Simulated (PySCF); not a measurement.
# C3H8SSi: core binding energies at several levels of theory, part 2 of 4

PySCF 2.14.0. Atoms count from 0. Earlier steps stand in the parts before.

## Step 5: X-ray photoelectron lines: PBE0, X2C

The job: settings as JSON, then the geometry in Å.

```
{"job": {"kind": "xps", "xc": "PBE0"}, "charge": 0, "multiplicity": 1}
S      2.664363    -0.984435    -0.450237
Si     0.904237    -0.091141     0.406720
C     -0.734072    -0.984702     0.126667
C     -1.348484     0.419877    -0.127091
C     -0.084002     1.239080    -0.507258
H      3.524439    -0.370151     0.390316
H      1.206537     0.254943     1.830184
H     -1.196628    -1.596039     0.913978
H     -0.700702    -1.580511    -0.800428
H     -1.786089     0.812610     0.804945
H     -2.146709     0.436532    -0.887316
H      0.113040     1.194526    -1.590677
H     -0.063629     2.291784    -0.192348
```

Level: delta-SCF UKS PBE0, pcX-2 on the ionised atom, pcseg-1 elsewhere, spin-free X2C.

What it wrote:

```text
ground state, core basis on atom 0 (S), 160 functions
  cycle   1  E = -808.05093830  |g| = 3.85e-01
  cycle   2  E = -808.03726194  |g| = 4.53e-01
  cycle   3  E = -808.09288468  |g| = 3.99e-02
  cycle   4  E = -808.09322194  |g| = 2.23e-02
  cycle   5  E = -808.09333888  |g| = 3.08e-03
  cycle   6  E = -808.09334204  |g| = 1.06e-03
  cycle   7  E = -808.09334167  |g| = 1.31e-04
  E(ground) = -808.09332414 Eh
hole in S 1s of atom 0
  cycle   1  E = -715.96382804  |g| = 5.13e+00
  cycle   2  E = -716.42049431  |g| = 2.03e+00
  cycle   3  E = -716.92575709  |g| = 6.95e-01
  cycle   4  E = -717.13354586  |g| = 2.52e-01
  cycle   5  E = -717.16602152  |g| = 8.22e-02
  cycle   6  E = -717.16938639  |g| = 1.14e-02
  cycle   7  E = -717.16945636  |g| = 4.61e-03
  cycle   8  E = -717.16946713  |g| = 3.47e-04
  E(ion) = -717.16931346 Eh   <S^2> = 0.7515   hole on atom = 1.000   binding energy = 2474.168 eV
hole in S 2p of atom 0
  cycle   1  E = -801.45300899  |g| = 1.51e+00
  cycle   2  E = -801.51792120  |g| = 1.10e+00
  cycle   3  E = -801.86008016  |g| = 2.02e-01
  cycle   4  E = -801.87834099  |g| = 1.06e-01
  cycle   5  E = -801.88431602  |g| = 2.27e-02
  cycle   6  E = -801.88458619  |g| = 3.93e-03
  cycle   7  E = -801.88459496  |g| = 5.55e-04
  cycle   8  E = -801.88459456  |g| = 1.91e-04
  E(ion) = -801.88441968 Eh   <S^2> = 0.7521   hole on atom = 1.001   binding energy = 168.953 eV
  2p3/2 = 168.644 eV   2p1/2 = 169.869 eV
ground state, core basis on atom 1 (Si), 160 functions
  cycle   1  E = -808.02778299  |g| = 2.09e-01
  cycle   2  E = -808.02782209  |g| = 3.09e-02
  cycle   3  E = -808.02780794  |g| = 2.67e-02
  cycle   4  E = -808.02797711  |g| = 4.41e-03
  cycle   5  E = -808.02798203  |g| = 6.74e-04
  cycle   6  E = -808.02798279  |g| = 6.72e-05
  E(ground) = -808.02781352 Eh
hole in Si 1s of atom 1
  cycle   1  E = -739.15809408  |g| = 4.39e+00
  cycle   2  E = -739.30998851  |g| = 2.05e+00
  cycle   3  E = -739.85985668  |g| = 7.85e-01
  cycle   4  E = -740.20533876  |g| = 2.55e-01
  cycle   5  E = -740.24670590  |g| = 4.40e-02
  cycle   6  E = -740.24764445  |g| = 2.34e-02
  cycle   7  E = -740.24798156  |g| = 4.81e-03
  cycle   8  E = -740.24799363  |g| = 9.13e-04
  cycle   9  E = -740.24799342  |g| = 3.17e-04
  E(ion) = -740.24777306 Eh   <S^2> = 0.7521   hole on atom = 1.000   binding energy = 1844.389 eV
hole in Si 2p of atom 1
  cycle   1  E = -803.76974754  |g| = 1.23e+00
  cycle   2  E = -803.61813305  |g| = 1.12e+00
  cycle   3  E = -804.05942001  |g| = 2.73e-01
  cycle   4  E = -804.10657705  |g| = 6.46e-02
  cycle   5  E = -804.10905943  |g| = 2.31e-02
  cycle   6  E = -804.10940459  |g| = 4.83e-03
  cycle   7  E = -804.10941641  |g| = 1.31e-03
  cycle   8  E = -804.10941755  |g| = 4.45e-04
  E(ion) = -804.10921977 Eh   <S^2> = 0.7532   hole on atom = 1.002   binding energy = 106.630 eV
  2p3/2 = 106.383 eV   2p1/2 = 107.000 eV
ground state, core basis on atom 2 (C), 149 functions
  cycle   1  E = -807.95958914  |g| = 5.89e-02
  cycle   2  E = -807.95957745  |g| = 1.79e-02
  cycle   3  E = -807.95957374  |g| = 1.80e-02
  cycle   4  E = -807.95966213  |g| = 1.09e-03
  cycle   5  E = -807.95966330  |g| = 1.99e-04
  E(ground) = -807.95970108 Eh
hole in C 1s of atom 2
  cycle   1  E = -796.74580968  |g| = 1.52e+00
  cycle   2  E = -796.26358962  |g| = 1.69e+00
  cycle   3  E = -797.28838394  |g| = 2.62e-01
  cycle   4  E = -797.31644690  |g| = 6.55e-02
  cycle   5  E = -797.31867113  |g| = 2.18e-02
  cycle   6  E = -797.31895858  |g| = 3.17e-03
  cycle   7  E = -797.31896849  |g| = 1.39e-03
  cycle   8  E = -797.31897081  |g| = 6.41e-04
  cycle   9  E = -797.31897193  |g| = 2.88e-04
  E(ion) = -797.31894909 Eh   <S^2> = 0.7642   hole on atom = 1.000   binding energy = 289.550 eV
ground state, core basis on atom 3 (C), 149 functions
  cycle   1  E = -807.96018947  |g| = 5.92e-02
  cycle   2  E = -807.96017249  |g| = 1.88e-02
  cycle   3  E = -807.96018061  |g| = 1.75e-02
  cycle   4  E = -807.96025640  |g| = 8.46e-04
  cycle   5  E = -807.96025538  |g| = 2.19e-04
  E(ground) = -807.95997933 Eh
hole in C 1s of atom 3
  cycle   1  E = -796.72691858  |g| = 1.52e+00
  cycle   2  E = -796.16903365  |g| = 1.75e+00
  cycle   3  E = -797.25752279  |g| = 2.78e-01
  cycle   4  E = -797.28947740  |g| = 6.13e-02
  cycle   5  E = -797.29132103  |g| = 2.39e-02
  cycle   6  E = -797.29168723  |g| = 4.36e-03
  cycle   7  E = -797.29170401  |g| = 1.96e-03
  cycle   8  E = -797.29170757  |g| = 9.80e-04
  cycle   9  E = -797.29170787  |g| = 2.66e-04
  E(ion) = -797.29142242 Eh   <S^2> = 0.7647   hole on atom = 1.000   binding energy = 290.306 eV
```

Wall time 42 s (1 thread of Arm Neoverse V1, shared host); peak memory 0.63 GiB.

The holes in one table. −ε is the ground-state orbital energy:

```csv
hole,stands for,environment,ΔSCF (eV; 2p as the shell's mean),−ε (eV),⟨S²⟩
S1s on S0,S0,"sulfur bonded to Si, H",2474.17,2429.7,0.752
S2p on S0,S0,"sulfur bonded to Si, H",169.05,161.4,0.752
Si1s on Si1,Si1,"silicon bonded to 2 C, S, H, in a 4-membered ring",1844.39,1807.0,0.752
Si2p on Si1,Si1,"silicon bonded to 2 C, S, H, in a 4-membered ring",106.59,99.8,0.753
C1s on C2,"C2, C4",sp3 CH2 bonded to Si,289.55,278.2,0.764
C1s on C3,C3,sp3 CH2 in a ring,290.31,278.7,0.765
```

Each hole run stands for the others of its class of like atoms.

With the spin-orbit splitting: S0 2p3/2 168.64, 2p1/2 169.87 eV; Si1 2p3/2 106.38, 2p1/2 107.00 eV. The table gives each 2p level as the mean over the whole 2p shell (two parts 2p3/2, one part 2p1/2), which differs a little from the single hole in the log.

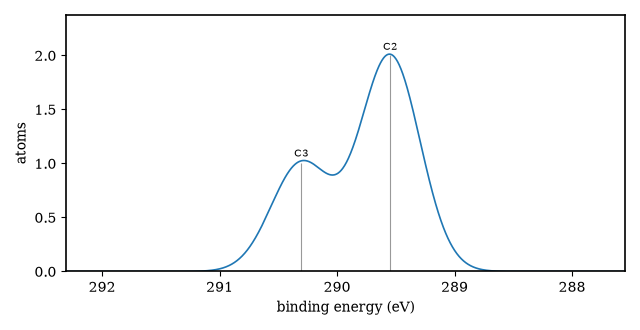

The C1s photoelectron lines, weighted by the number of atoms. Lines are broadened to a width of 0.60 eV (Gaussian).

## Step 6: Core-electron binding energies: PBE, X2C

Same as in step 5 but for these lines:

```diff
@@ -1,2 +1,2 @@
-{"job": {"kind": "xps", "xc": "PBE0"}, "charge": 0, "multiplicity": 1}
+{"job": {"kind": "xps", "xc": "PBE"}, "charge": 0, "multiplicity": 1}
 S      2.664363    -0.984435    -0.450237
```

With the program's defaults for keys left out, this is: delta-SCF UKS PBE, pcX-2 on the ionised atom, pcseg-1 elsewhere, spin-free X2C.

What it wrote:

```text
ground state, core basis on atom 0 (S), 160 functions
  cycle   1  E = -807.93084267  |g| = 5.45e-01
  cycle   2  E = -807.76698320  |g| = 9.33e-01
  cycle   3  E = -808.01375469  |g| = 9.94e-02
  cycle   4  E = -808.01645075  |g| = 4.17e-02
  cycle   5  E = -808.01682948  |g| = 9.57e-03
  cycle   6  E = -808.01685499  |g| = 3.46e-03
  cycle   7  E = -808.01686015  |g| = 6.14e-04
  cycle   8  E = -808.01685938  |g| = 1.97e-04
  E(ground) = -808.01679113 Eh
hole in S 1s of atom 0
  cycle   1  E = -715.92862837  |g| = 5.17e+00
  cycle   2  E = -713.73113545  |g| = 2.93e+00
  cycle   3  E = -700.17633644  |g| = 3.54e+00
  cycle   4  E = -717.08925828  |g| = 3.12e-01
  cycle   5  E = -717.08442703  |g| = 3.37e-01
  cycle   6  E = -717.14158060  |g| = 5.79e-02
  cycle   7  E = -717.14308895  |g| = 2.29e-02
  cycle   8  E = -717.14336093  |g| = 4.35e-03
  cycle   9  E = -717.14336770  |g| = 2.43e-03
  cycle  10  E = -717.14337147  |g| = 5.06e-04
  cycle  11  E = -717.14337101  |g| = 1.81e-04
  E(ion) = -717.14314237 Eh   <S^2> = 0.7512   hole on atom = 1.000   binding energy = 2472.798 eV
hole in S 2p of atom 0
  cycle   1  E = -801.38921115  |g| = 1.53e+00
  cycle   2  E = -799.08583449  |g| = 2.05e+00
  cycle   3  E = -801.32198836  |g| = 8.38e-01
  cycle   4  E = -801.79850036  |g| = 2.09e-01
  cycle   5  E = -801.81572700  |g| = 1.18e-01
  cycle   6  E = -801.82361154  |g| = 2.58e-02
  cycle   7  E = -801.82402025  |g| = 8.95e-03
  cycle   8  E = -801.82405977  |g| = 2.13e-03
  cycle   9  E = -801.82406199  |g| = 9.36e-04
  cycle  10  E = -801.82406370  |g| = 2.19e-04
  E(ion) = -801.82380315 Eh   <S^2> = 0.7513   hole on atom = 1.001   binding energy = 168.520 eV
  2p3/2 = 168.230 eV   2p1/2 = 169.469 eV
ground state, core basis on atom 1 (Si), 160 functions
  cycle   1  E = -807.95071206  |g| = 2.68e-01
  cycle   2  E = -807.95060137  |g| = 4.99e-02
  cycle   3  E = -807.95023640  |g| = 5.43e-02
  cycle   4  E = -807.95096017  |g| = 1.25e-02
  cycle   5  E = -807.95100628  |g| = 2.49e-03
  cycle   6  E = -807.95100666  |g| = 3.12e-04
  E(ground) = -807.95077995 Eh
hole in Si 1s of atom 1
  cycle   1  E = -739.11603111  |g| = 4.42e+00
  cycle   2  E = -738.40989656  |g| = 2.62e+00
  cycle   3  E = -739.13127955  |g| = 1.23e+00
  cycle   4  E = -740.06144556  |g| = 4.83e-01
  cycle   5  E = -740.20148538  |g| = 1.39e-01
  cycle   6  E = -740.20840243  |g| = 9.68e-02
  cycle   7  E = -740.21442586  |g| = 2.07e-02
  cycle   8  E = -740.21468435  |g| = 5.06e-03
  cycle   9  E = -740.21469572  |g| = 1.58e-03
  cycle  10  E = -740.21469829  |g| = 4.66e-04
  E(ion) = -740.21441484 Eh   <S^2> = 0.7516   hole on atom = 1.000   binding energy = 1843.200 eV
hole in Si 2p of atom 1
  cycle   1  E = -803.70326515  |g| = 1.24e+00
  cycle   2  E = -803.01805950  |g| = 1.56e+00
  cycle   3  E = -803.90272521  |g| = 4.47e-01
  cycle   4  E = -804.02967578  |g| = 1.51e-01
  cycle   5  E = -804.04134413  |g| = 8.02e-02
  cycle   6  E = -804.04552800  |g| = 1.86e-02
  cycle   7  E = -804.04570845  |g| = 4.40e-03
  cycle   8  E = -804.04571760  |g| = 1.33e-03
  cycle   9  E = -804.04572036  |g| = 3.85e-04
  E(ion) = -804.04546657 Eh   <S^2> = 0.7520   hole on atom = 1.002   binding energy = 106.269 eV
  2p3/2 = 106.010 eV   2p1/2 = 106.636 eV
ground state, core basis on atom 2 (C), 149 functions
  cycle   1  E = -807.88164924  |g| = 7.39e-02
  cycle   2  E = -807.88147930  |g| = 3.21e-02
  cycle   3  E = -807.88137730  |g| = 3.73e-02
  cycle   4  E = -807.88176942  |g| = 4.01e-03
  cycle   5  E = -807.88177443  |g| = 7.71e-04
  cycle   6  E = -807.88177323  |g| = 1.76e-04
  E(ground) = -807.88181034 Eh
hole in C 1s of atom 2
  cycle   1  E = -796.67957967  |g| = 1.53e+00
  cycle   2  E = -795.47210903  |g| = 2.15e+00
  cycle   3  E = -797.18426064  |g| = 3.71e-01
  cycle   4  E = -797.22554341  |g| = 2.04e-01
  cycle   5  E = -797.25145411  |g| = 6.43e-02
  cycle   6  E = -797.25403048  |g| = 1.39e-02
  cycle   7  E = -797.25412991  |g| = 5.28e-03
  cycle   8  E = -797.25414448  |g| = 1.11e-03
  cycle   9  E = -797.25414463  |g| = 2.61e-04
  E(ion) = -797.25410794 Eh   <S^2> = 0.7615   hole on atom = 1.000   binding energy = 289.195 eV
ground state, core basis on atom 3 (C), 149 functions
  cycle   1  E = -807.88221144  |g| = 7.33e-02
  cycle   2  E = -807.88209358  |g| = 2.87e-02
  cycle   3  E = -807.88198819  |g| = 3.50e-02
  cycle   4  E = -807.88229005  |g| = 2.35e-03
  cycle   5  E = -807.88229077  |g| = 7.11e-04
  cycle   6  E = -807.88229193  |g| = 9.35e-05
  E(ground) = -807.88192062 Eh
hole in C 1s of atom 3
  cycle   1  E = -796.66115069  |g| = 1.53e+00
  cycle   2  E = -794.15581668  |g| = 2.60e+00
  cycle   3  E = -797.03700699  |g| = 5.25e-01
  cycle   4  E = -797.11865168  |g| = 4.04e-01
  cycle   5  E = -797.21924223  |g| = 1.18e-01
  cycle   6  E = -797.22648324  |g| = 2.76e-02
  cycle   7  E = -797.22695521  |g| = 9.52e-03
  cycle   8  E = -797.22701433  |g| = 1.70e-03
  cycle   9  E = -797.22701659  |g| = 6.78e-04
  cycle  10  E = -797.22701660  |g| = 3.91e-04
  E(ion) = -797.22664292 Eh   <S^2> = 0.7618   hole on atom = 1.000   binding energy = 289.945 eV
```

Wall time 23 s (1 thread of Arm Neoverse V1, shared host); peak memory 0.57 GiB.

The holes in one table. −ε is the ground-state orbital energy:

```csv
hole,stands for,environment,ΔSCF (eV; 2p as the shell's mean),−ε (eV),⟨S²⟩
S1s on S0,S0,"sulfur bonded to Si, H",2472.80,2402.8,0.751
S2p on S0,S0,"sulfur bonded to Si, H",168.64,154.7,0.751
Si1s on Si1,Si1,"silicon bonded to 2 C, S, H, in a 4-membered ring",1843.20,1783.8,0.752
Si2p on Si1,Si1,"silicon bonded to 2 C, S, H, in a 4-membered ring",106.22,94.3,0.752
C1s on C2,"C2, C4",sp3 CH2 bonded to Si,289.19,268.9,0.761
C1s on C3,C3,sp3 CH2 in a ring,289.94,269.5,0.762
```

Each hole run stands for the others of its class of like atoms.

With the spin-orbit splitting: S0 2p3/2 168.23, 2p1/2 169.47 eV; Si1 2p3/2 106.01, 2p1/2 106.64 eV. The table gives each 2p level as the mean over the whole 2p shell (two parts 2p3/2, one part 2p1/2), which differs a little from the single hole in the log.

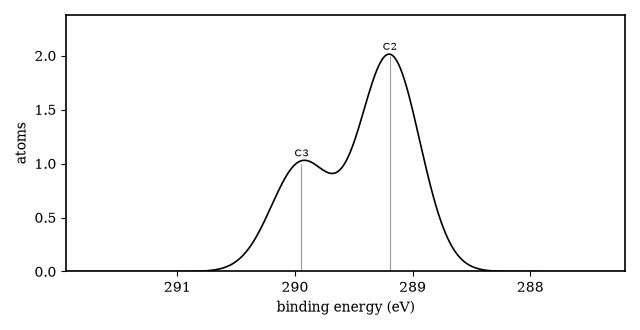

The C1s photoelectron lines, weighted by the number of atoms. Lines are broadened to a width of 0.60 eV (Gaussian).

## Step 7: Core holes by ΔSCF: HF, X2C

Same as in step 6 but for these lines:

```diff
@@ -1,2 +1,2 @@
-{"job": {"kind": "xps", "xc": "PBE"}, "charge": 0, "multiplicity": 1}
+{"job": {"kind": "xps", "xc": "HF"}, "charge": 0, "multiplicity": 1}
 S      2.664363    -0.984435    -0.450237
```

Method: delta-SCF UKS HF, pcX-2 on the ionised atom, pcseg-1 elsewhere, spin-free X2C.

What it wrote:

```text
ground state, core basis on atom 0 (S), 160 functions
  cycle   1  E = -806.30935676  |g| = 3.83e-01
  cycle   2  E = -806.36549918  |g| = 1.39e-01
  cycle   3  E = -806.37131174  |g| = 4.93e-02
  cycle   4  E = -806.37224991  |g| = 1.00e-02
  cycle   5  E = -806.37229180  |g| = 3.24e-03
  cycle   6  E = -806.37229862  |g| = 9.60e-04
  cycle   7  E = -806.37229931  |g| = 2.81e-04
  E(ground) = -806.37229931 Eh
hole in S 1s of atom 0
  cycle   1  E = -714.13338208  |g| = 5.05e+00
  cycle   2  E = -715.17894759  |g| = 1.13e+00
  cycle   3  E = -715.30793420  |g| = 1.16e-01
  cycle   4  E = -715.31134932  |g| = 2.18e-02
  cycle   5  E = -715.31156730  |g| = 5.70e-03
  cycle   6  E = -715.31159638  |g| = 2.50e-03
  cycle   7  E = -715.31160535  |g| = 1.22e-03
  cycle   8  E = -715.31160890  |g| = 5.89e-04
  cycle   9  E = -715.31160987  |g| = 2.47e-04
  E(ion) = -715.31160987 Eh   <S^2> = 0.7538   hole on atom = 1.000   binding energy = 2477.888 eV
hole in S 2p of atom 0
  cycle   1  E = -799.73849627  |g| = 1.49e+00
  cycle   2  E = -800.10778181  |g| = 5.27e-01
  cycle   3  E = -800.15929673  |g| = 3.23e-02
  cycle   4  E = -800.16005559  |g| = 1.57e-02
  cycle   5  E = -800.16027459  |g| = 8.09e-03
  cycle   6  E = -800.16040599  |g| = 4.39e-03
  cycle   7  E = -800.16045673  |g| = 1.94e-03
  cycle   8  E = -800.16046753  |g| = 6.25e-04
  cycle   9  E = -800.16046848  |g| = 1.87e-04
  E(ion) = -800.16046848 Eh   <S^2> = 0.7661   hole on atom = 1.001   binding energy = 169.033 eV
  2p3/2 = 168.618 eV   2p1/2 = 169.802 eV
ground state, core basis on atom 1 (Si), 160 functions
  cycle   1  E = -806.30866474  |g| = 7.40e-02
  cycle   2  E = -806.30890578  |g| = 8.11e-03
  cycle   3  E = -806.30892057  |g| = 2.84e-03
  cycle   4  E = -806.30892313  |g| = 8.12e-04
  cycle   5  E = -806.30892354  |g| = 2.44e-04
  E(ground) = -806.30892354 Eh
hole in Si 1s of atom 1
  cycle   1  E = -737.35063268  |g| = 4.32e+00
  cycle   2  E = -738.25818624  |g| = 1.06e+00
  cycle   3  E = -738.40444150  |g| = 1.48e-01
  cycle   4  E = -738.41459028  |g| = 3.93e-02
  cycle   5  E = -738.41556743  |g| = 7.14e-03
  cycle   6  E = -738.41566205  |g| = 3.04e-03
  cycle   7  E = -738.41568263  |g| = 1.88e-03
  cycle   8  E = -738.41569201  |g| = 1.02e-03
  cycle   9  E = -738.41569584  |g| = 4.24e-04
  E(ion) = -738.41569584 Eh   <S^2> = 0.7557   hole on atom = 1.000   binding energy = 1847.469 eV
hole in Si 2p of atom 1
  cycle   1  E = -802.06516406  |g| = 1.22e+00
  cycle   2  E = -802.33177407  |g| = 4.73e-01
  cycle   3  E = -802.39593853  |g| = 5.70e-02
  cycle   4  E = -802.39805523  |g| = 1.91e-02
  cycle   5  E = -802.39845332  |g| = 7.63e-03
  cycle   6  E = -802.39859679  |g| = 4.04e-03
  cycle   7  E = -802.39863992  |g| = 2.36e-03
  cycle   8  E = -802.39865886  |g| = 9.61e-04
  cycle   9  E = -802.39866160  |g| = 3.39e-04
  E(ion) = -802.39866160 Eh   <S^2> = 0.7660   hole on atom = 1.002   binding energy = 106.404 eV
  2p3/2 = 106.225 eV   2p1/2 = 106.820 eV
ground state, core basis on atom 2 (C), 149 functions
  cycle   1  E = -806.23992014  |g| = 2.94e-02
  cycle   2  E = -806.24005197  |g| = 5.39e-03
  cycle   3  E = -806.24006104  |g| = 2.43e-03
  cycle   4  E = -806.24006291  |g| = 4.96e-04
  E(ground) = -806.24006291 Eh
hole in C 1s of atom 2
  cycle   1  E = -795.02040516  |g| = 1.50e+00
  cycle   2  E = -795.35998814  |g| = 8.22e-01
  cycle   3  E = -795.58700486  |g| = 1.08e-01
  cycle   4  E = -795.59221336  |g| = 2.18e-02
  cycle   5  E = -795.59283563  |g| = 1.38e-02
  cycle   6  E = -795.59321236  |g| = 7.38e-03
  cycle   7  E = -795.59335006  |g| = 2.35e-03
  cycle   8  E = -795.59336249  |g| = 6.88e-04
  cycle   9  E = -795.59336328  |g| = 2.82e-04
  E(ion) = -795.59336328 Eh   <S^2> = 0.7888   hole on atom = 1.000   binding energy = 289.711 eV
ground state, core basis on atom 3 (C), 149 functions
  cycle   1  E = -806.24055470  |g| = 2.85e-02
  cycle   2  E = -806.24065885  |g| = 5.34e-03
  cycle   3  E = -806.24066622  |g| = 2.32e-03
  cycle   4  E = -806.24066770  |g| = 3.56e-04
  E(ground) = -806.24066770 Eh
hole in C 1s of atom 3
  cycle   1  E = -794.99798228  |g| = 1.50e+00
  cycle   2  E = -795.32547737  |g| = 8.34e-01
  cycle   3  E = -795.55770097  |g| = 1.16e-01
  cycle   4  E = -795.56370278  |g| = 2.30e-02
  cycle   5  E = -795.56442463  |g| = 1.44e-02
  cycle   6  E = -795.56493463  |g| = 6.69e-03
  cycle   7  E = -795.56505957  |g| = 2.20e-03
  cycle   8  E = -795.56506973  |g| = 6.49e-04
  cycle   9  E = -795.56507043  |g| = 2.83e-04
  E(ion) = -795.56507043 Eh   <S^2> = 0.7939   hole on atom = 1.000   binding energy = 290.498 eV
```

Wall time 30 s (1 thread of Arm Neoverse V1, shared host); peak memory 0.57 GiB.

The holes in one table. −ε is the ground-state orbital energy:

```
       hole  stands for                                        environment  ΔSCF (eV; 2p as the shell's mean)  −ε (eV)   ⟨S²⟩
  S1s on S0          S0                             sulfur bonded to Si, H                            2477.89   2509.9  0.754
  S2p on S0          S0                             sulfur bonded to Si, H                             169.01    180.5  0.766
Si1s on Si1         Si1  silicon bonded to 2 C, S, H, in a 4-membered ring                            1847.47   1876.4  0.756
Si2p on Si1         Si1  silicon bonded to 2 C, S, H, in a 4-membered ring                             106.42    115.5  0.766
  C1s on C2      C2, C4                               sp3 CH2 bonded to Si                             289.71    305.3  0.789
  C1s on C3          C3                                  sp3 CH2 in a ring                             290.50    305.9  0.794
```

Each hole run stands for the others of its class of like atoms.

With the spin-orbit splitting: S0 2p3/2 168.62, 2p1/2 169.80 eV; Si1 2p3/2 106.23, 2p1/2 106.82 eV. The table gives each 2p level as the mean over the whole 2p shell (two parts 2p3/2, one part 2p1/2), which differs a little from the single hole in the log.

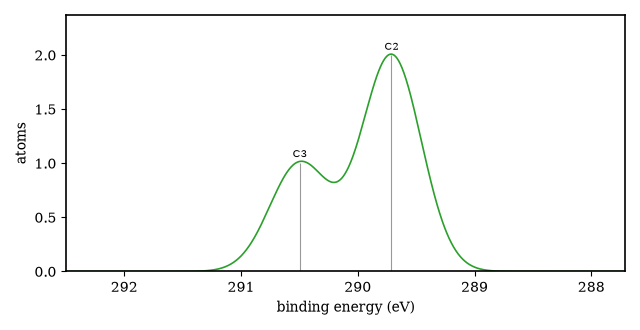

The C1s photoelectron lines, weighted by the number of atoms. Lines are broadened to a width of 0.60 eV (Gaussian).

(Part 2 of 4 ends here.)
